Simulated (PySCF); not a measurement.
C$_{6}$H$_{11}$NOSi$_{2}$

The calculation's input:

```
{"job": {"kind": "nmr", "xc": "PBE0", "basis": "pcSseg-1"}, "charge": 0, "multiplicity": 1}
C      5.279179     0.642437     1.270347
C      4.110556     0.357226     1.191036
C      2.793015     0.041416     1.090432
C      1.613488    -0.237752     1.011061
Si    -0.165115    -0.711269     0.759028
O     -0.952508     0.435810    -0.088244
C     -1.119540     1.791407     0.209732
C     -2.121861     2.408999    -0.753201
Si    -0.340748    -2.559229    -0.579789
N     -1.939735    -2.610489    -1.222017
H      6.296451     0.885753     1.341353
H     -0.678754    -0.737068     2.143436
H     -1.470037     1.901418     1.243313
H     -0.149381     2.297655     0.129128
H     -1.770979     2.298867    -1.776431
H     -2.247302     3.465311    -0.531393
H     -3.083356     1.909548    -0.659351
H      0.719426    -2.631194    -1.606226
H     -0.222217    -3.793707     0.204173
H     -2.339880    -1.754752    -1.572279
H     -2.219623    -3.383446    -1.804579
```

Run with:

```sh
OMP_NUM_THREADS=1 python probes_run.py task.json out
```

Geometry: GFN2-xTB.

Computed with PBE0/pcSseg-1, SCF density, gas phase, non-relativistic in PySCF.

**What will maps of the electron density and electron localisation function show?**

C–C (1.21 Å): ρ is about 2.7 e/Å³ halfway; the ELF peaks at about 0.85 between the atoms: a short, multiple covalent bond.
C–Si (1.86 Å): ρ at the midpoint is about 0.91 e/Å³; the ELF peaks at about 0.95 between the atoms; a shared electron pair.
Si–Si (2.29 Å): ρ at the midpoint is about 0.72 e/Å³; the ELF peaks at about 1 between the atoms; a shared electron pair.

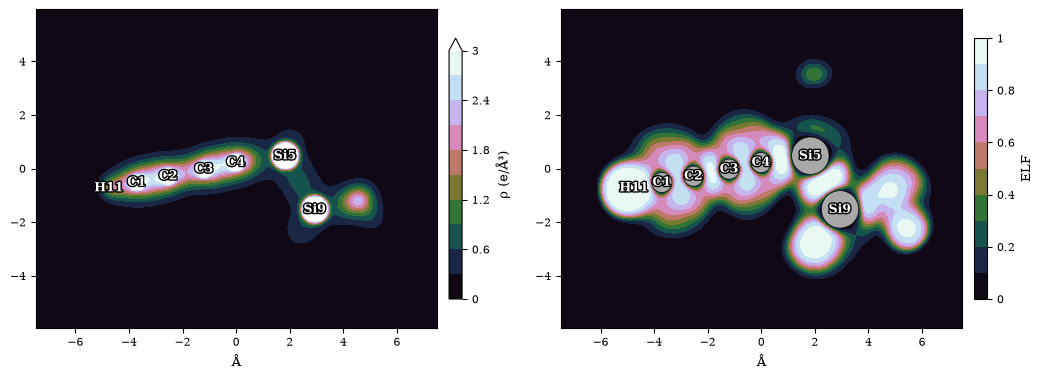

Computed electron density and electron localisation function on the plane of atoms C4, Si5 and Si9, in this order. Grey discs cover the atomic cores in the ELF map. 

The PBE0/pcSseg-1 NMR shielding run behind this (21 atoms in its input) took 2.1 min of wall time on one thread of Arm Neoverse N1, with a peak memory of 1.1 GiB. The host was shared with other jobs, which can slow a run.
